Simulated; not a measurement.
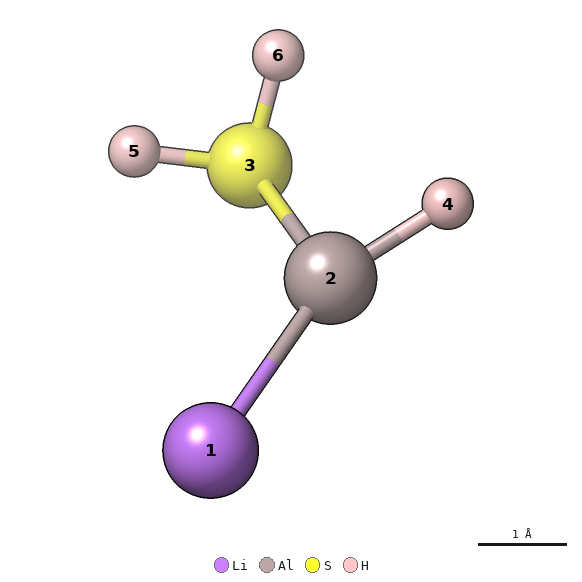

Orthographic view. Depth is shown by fading: the farther an atom, the more it takes the colour of the background. State: charge +1, singlet. Computed geometry: PBE0-D4/def2-TZVP optimisation. No frequency run is at hand to confirm it as a minimum.

Give the geometry as a Z-matrix, atoms in numerical order, with these reference atoms: 2 to 1; 3 to 2, 1; 4 to 2, 3, 1; 5 to 3, 2, 4; 6 to 3, 5, 2.

```
Li 
Al   1   2.687
S    2   2.522   1   122.6
H    2   1.597   3    86.3   1   176.4
H    3   1.345   2   106.5   4  -146.3
H    3   1.345   5    94.7   2  -102.3
```

The PBE0-D4/def2-TZVP relaxation behind this (6 atoms in its input) took 3.1 min on 2 threads of Intel Xeon at 2.5 GHz. The host was shared with other jobs. The program was a development build.
